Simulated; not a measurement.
Consider TlGa (built on the sites of a database entry of NaB), space group Fm-3m.

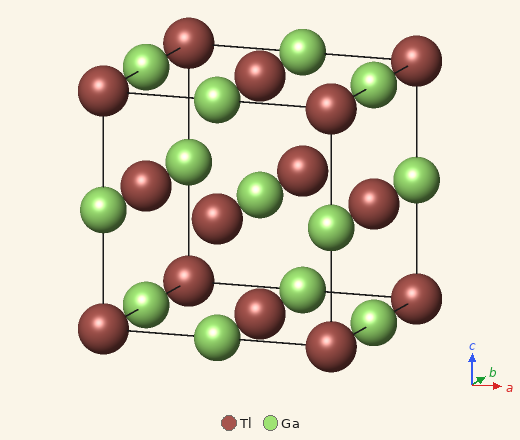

The structure (thallium brown, gallium green). Some periodic images of atoms are drawn too.

Symmetry: Fm-3m, No. 225, cubic system. Conventional cell: a = 5.821 Å, b = 5.821 Å, c = 5.821 Å, α = 90.00°, β = 90.00°, γ = 90.00°. Tl has 6 Ga at 2.91 Å nearest. Nearest to Ga lie 6 Tl at 2.91 Å. Farther neighbours are not listed.

```
Tl Ga
1.0
     0.00000    2.91071    2.91071
     2.91071    0.00000    2.91071
     2.91071    2.91071    0.00000
Tl Ga
1 1
Cartesian
  0.0000 0.0000 0.0000
  2.9107 2.9107 2.9107
```

Level of theory: DFT PBEsol, scalar-relativistic, plane waves, PseudoDojo norm-conserving pseudopotentials. Run with cutoff 1088.46 eV, 12×12×12 k-mesh, Methfessel-Paxton occupations, smearing width 0.15 eV. With no gap, or one that is small against the smearing, the frequencies hang on the k mesh and the smearing, most of all near Kohn anomalies. Spin-orbit coupling is left out, which can matter for the heavy elements here. The starting cell was built on a prototype and not taken from a measurement, so the phase need not exist.

Patterns of degenerate modes are one choice out of their space.

**Question.** What does the calculation give for the vibrational modes at Γ?

2 atoms give 6 modes, of which three are translations at zero and 3 are optical. In the optical mode the centre of mass rests, so Ga takes the share M(Tl)/(M(Ga) + M(Tl)) = 75 % of the kinetic energy. The highest mode in this list at Γ lies at 114.5 cm⁻¹.

The modes at Γ (shares of kinetic energy by element, %):

```tsv
mode	frequency (cm⁻¹)	symmetry	Tl %	Ga %
1	0.0	acoustic	75	25
2	0.0	acoustic	75	25
3	0.0	acoustic	75	25
4	114.5	T1u	25	75
5	114.5	T1u	25	75
6	114.5	T1u	25	75
```

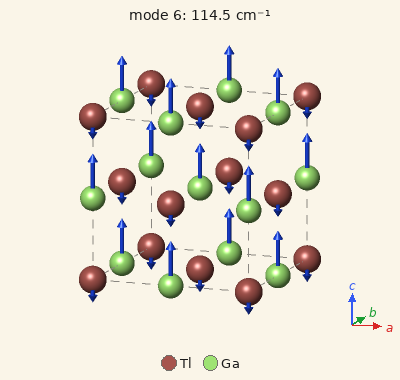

Displacement patterns of mode 6 at Γ; arrows are exaggerated.

Measured cost: 30 s on 4 threads of Arm Neoverse V2, shared host (DFPT phonons, PBEsol, TlGa, 2 atoms, k-mesh 12×12×12, cutoff 1088.5 eV).

[Logs are printed without paths, hosts, clocks, repeated set-up lines and the standing remarks that a program may print on its own settings, such as how far it seeks lower states.]

[Hosts, paths, dates, database ids (printed as entryN), source tags and the programs' standing remarks are cut or masked in the printed files.]
